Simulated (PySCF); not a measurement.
## NMR shielding calculation of C$_{5}$H$_{9}$OPSi

- system: C$_{5}$H$_{9}$OPSi, SMILES CP([SiH3])c1ccco1
- method: GIAO PBE0/pcSseg-1 NMR shielding, non-relativistic, gas phase (PySCF 2.14.0)

The geometry comes from this level: GFN2-xTB. Figures and captions count atoms from 1; the log counts them from 0 in places.

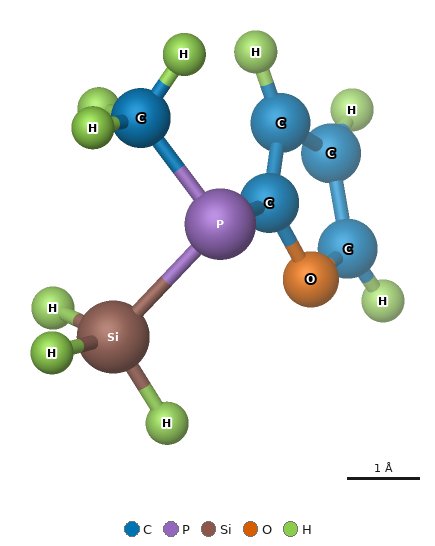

**Figure 1.** The input geometry (ball-and-stick view, seen at an oblique angle). Bond lengths as drawn: C–C 1.36 to 1.41 Å, C–H 1.07 to 1.09 Å, C–O 1.34 to 1.35 Å, C–P 1.80 to 1.85 Å, H–Si 1.46 to 1.47 Å and P–Si 2.25 Å.

**Input**
```
{"job": {"kind": "nmr", "xc": "PBE0", "basis": "pcSseg-1"}, "charge": 0, "multiplicity": 1}
C     -1.583267     1.377370    -0.947980
P     -1.108938     0.789147     0.742763
Si    -2.009045    -1.270327     0.711989
C      0.587814     0.302480     0.390161
C      1.501568     0.659672    -0.564228
C      2.700540    -0.011983    -0.227443
C      2.435680    -0.712902     0.906133
O      1.161305    -0.525598     1.292248
H     -1.115562     2.343312    -1.131181
H     -2.663041     1.505460    -0.974212
H     -1.277825     0.671151    -1.717429
H     -1.536412    -1.967004     1.904205
H     -1.648552    -2.036500    -0.487659
H     -3.461507    -1.088123     0.741964
H      1.341429     1.310270    -1.399589
H      3.629282     0.026352    -0.759714
H      3.039535    -1.360745     1.510063
```

The first line tells a small driver script what to run in PySCF; the rest is the geometry in Å.

Command:
```bash
OMP_NUM_THREADS=1 python <driver script> task.json out
```

**The program's output**
```
coarse grid: 15344 points
cycle   1  E = -901.2586653501  dE =  1.215e+00  |g| = 4.681e-01  |ddm| = 3.907e+00
cycle   2  E = -901.2415995801  dE =  1.707e-02  |g| = 5.621e-01  |ddm| = 8.035e-01
cycle   3  E = -901.3072369681  dE = -6.564e-02  |g| = 6.756e-02  |ddm| = 4.286e-01
cycle   4  E = -901.3080259432  dE = -7.890e-04  |g| = 2.673e-02  |ddm| = 7.767e-02
cycle   5  E = -901.3081783154  dE = -1.524e-04  |g| = 7.826e-03  |ddm| = 3.061e-02
cycle   6  E = -901.3081898927  dE = -1.158e-05  |g| = 4.048e-03  |ddm| = 1.239e-02
cycle   7  E = -901.3081938998  dE = -4.007e-06  |g| = 7.253e-04  |ddm| = 4.165e-03
final grid: 139448 points
cycle   8  E = -901.3656666483  dE = -2.467e-05  |g| = 1.116e-02  |ddm| = 3.331e-02
cycle   9  E = -901.3656346031  dE =  3.205e-05  |g| = 1.711e-02  |ddm| = 1.856e-02
cycle  10  E = -901.3656904901  dE = -5.589e-05  |g| = 2.346e-03  |ddm| = 1.247e-02
cycle  11  E = -901.3656917680  dE = -1.278e-06  |g| = 3.050e-04  |ddm| = 2.296e-03
cycle  12  E = -901.3656917868  dE = -1.884e-08  |g| = 1.300e-04  |ddm| = 3.939e-04
cycle  13  E = -901.3656917908  dE = -3.950e-09  |g| = 3.370e-05  |ddm| = 1.368e-04
cycle  14  E = -901.3656917911  dE = -2.938e-10  |g| = 1.057e-05  |ddm| = 5.604e-05
```

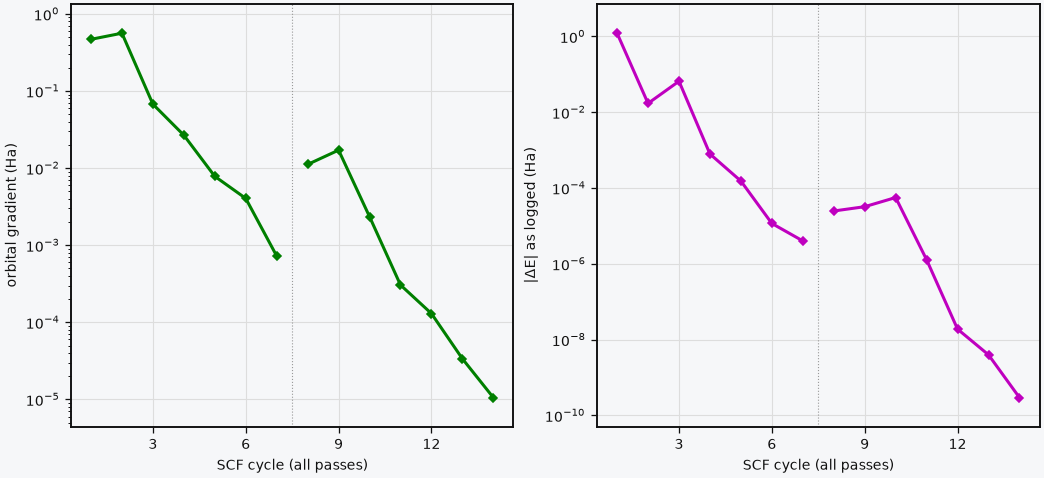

**Figure 2.** Convergence of the self-consistent field: orbital gradient and size of the energy change against the SCF cycle. The dotted line marks the change from a coarse to the final integration grid. The first 7 cycles use a coarse grid, the final grid takes over at cycle 8, and the field converges after 14 cycles in all.

```
converged SCF energy = -901.3656917911

GIAO shielding tensors (ppm)
atom      isotropic    diamagn.    paramagn.     s11        s22        s33       span
  0 C      179.514     254.553     -75.039    167.739    181.269    189.534     21.795
  1 P      457.352     967.893    -510.541    385.890    426.799    559.367    173.477
  2 Si     420.832     880.381    -459.549    376.756    418.786    466.955     90.198
  3 C       25.923     263.478    -237.555    -44.068     26.277     95.559    139.627
  4 C       68.808     254.784    -185.976    -22.671     67.845    161.249    183.921
  5 C       68.970     257.771    -188.801    -19.167     64.000    162.078    181.246
  6 C       36.567     251.158    -214.591    -41.065     44.951    105.814    146.880
  7 O       24.906     399.190    -374.283   -103.656    -68.742    247.117    350.773
  8 H       29.941      31.298      -1.357     25.397     26.924     37.504     12.107
  9 H       30.456      30.080       0.376     25.184     27.802     38.382     13.198
 10 H       30.189      33.036      -2.847     26.296     28.139     36.132      9.836
 11 H       27.369      29.430      -2.062     23.368     25.946     32.791      9.423
 12 H       28.016      29.618      -1.603     24.741     26.461     32.844      8.103
 13 H       27.782      29.419      -1.637     24.272     25.371     33.703      9.431
 14 H       25.220      34.540      -9.321     21.923     24.157     29.579      7.657
 15 H       25.063      31.317      -6.255     23.085     25.510     26.594      3.509
 16 H       24.060      29.817      -5.757     21.204     24.747     26.228      5.023
```

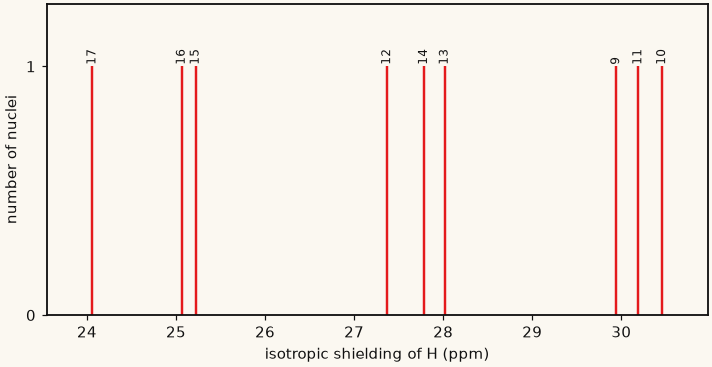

**Figure 3.** Isotropic shieldings of the hydrogen nuclei in this fixed geometry, labelled by atom number; shielding grows to the right, so chemical shift grows to the left. The least shielded is H17 (24.1 ppm), the most shielded H10 (30.5 ppm).

**Key numbers**

- outcome: converged
- total energy: −901.365692 hartree
- HOMO: −6.01 eV
- LUMO: −0.09 eV
- dipole moment: 1.63 D
- isotropic shielding, C: 25.9 to 179.5 ppm
- isotropic shielding, P: 457.4 ppm
- isotropic shielding, Si: 420.8 ppm
- isotropic shielding, O: 24.9 ppm
- isotropic shielding, H: 24.1 to 30.5 ppm
- hardware: 1 CPU thread, shared host
- wall time: 26 s
- peak memory: 0.86 GiB

Hardware: one thread of Arm Neoverse V2. The machine was shared with other jobs.
